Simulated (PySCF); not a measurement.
**CH$_{9}$NSSi$_{4}$: density, localisation and related maps**

```xyz
16

N     3.2134    1.0498   -1.3610
C     2.8306    0.1735   -0.7303
Si    2.1555   -1.1981    0.3408
S     1.2755   -0.3188    2.0681
Si    0.2515    1.4888    1.3734
Si   -1.3328    0.9188   -0.2244
Si   -2.5541   -1.0203    0.1669
H     3.2607   -2.0176    0.8041
H     1.1467   -1.8737   -0.4704
H    -0.2492    1.9530    2.6640
H     1.3478    2.3733    0.9844
H    -0.6409    0.8320   -1.5237
H    -2.2097    2.0922   -0.3589
H    -3.4393   -0.8786    1.3241
H    -1.6709   -2.1589    0.4377
H    -3.3923   -1.4064   -0.9711
```

Geometry: GFN2-xTB.

The calculation used CAM-B3LYP/def2-SVPD, SCF density, gas phase in PySCF 2.14.0.

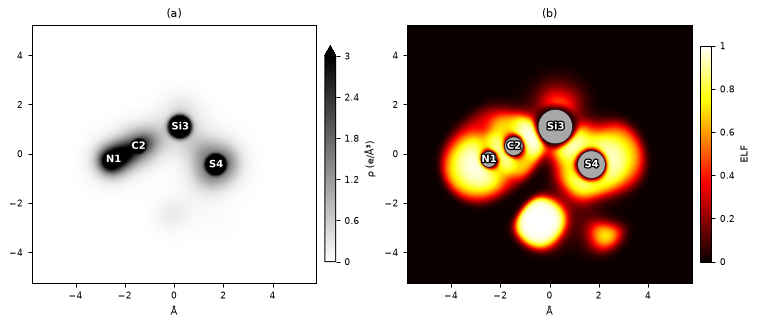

Figure 1. (a) electron density; (b) electron localisation function on the plane of atoms C2, Si3 and S4. Grey discs cover the atomic cores in the ELF map.

Describe what can be read from this map.

Answer. The section cuts through N, C, Si and S sites. C–N (1.15 Å): ρ at the midpoint is about 3.7 e/Å³; the ELF peaks at about 0.85 between the atoms (a short, multiple covalent bond). C–Si (1.87 Å): ρ at the midpoint is about 0.9 e/Å³; the ELF peaks at about 1 between the atoms (localised, covalent bonding). Si–S (2.13 Å): the density is about 0.83 e/Å³ at the midpoint; the ELF peaks at about 0.90 between the atoms: localised, covalent bonding. The ELF also peaks beside N1 and S4, away from the bonds: lone-pair regions.

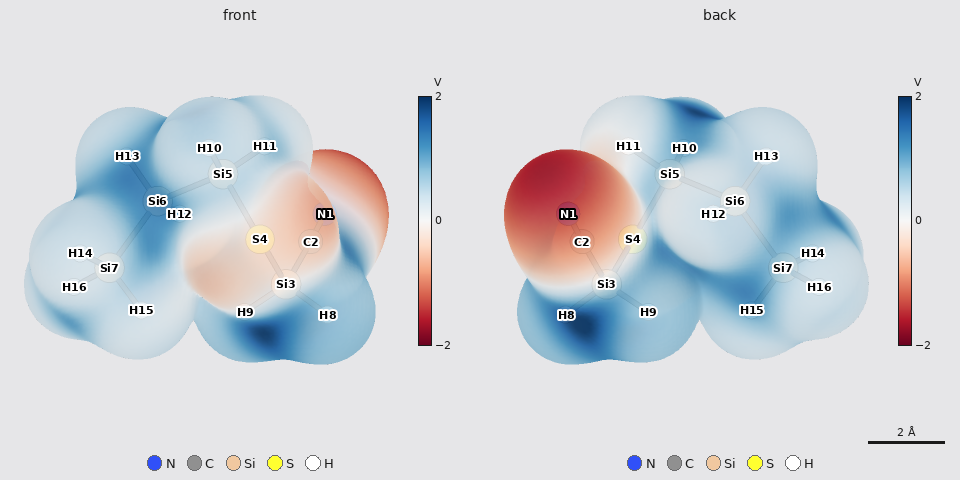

Figure 2. The electrostatic potential painted on the density surface at 0.002 e/bohr³, seen from the front and from behind; the colour scale runs from red (negative) to blue (positive).

Describe the electrostatic potential map.

Answer. The most negative region (about −1.7 V, or −39 kcal/mol for a unit charge) lies over N1, the most positive (about +1.9 V, or +44 kcal/mol for a unit charge) over Si3 and Si5. N1 is a likely acceptor of a hydrogen bond.

Time and hardware: the TDDFT CAM-B3LYP/def2-SVPD run behind this (16 atoms in its input) took 2.4 min of wall time on one thread of Arm Neoverse N1, with a peak memory of 1.1 GiB. The host was shared, so the time is rough.
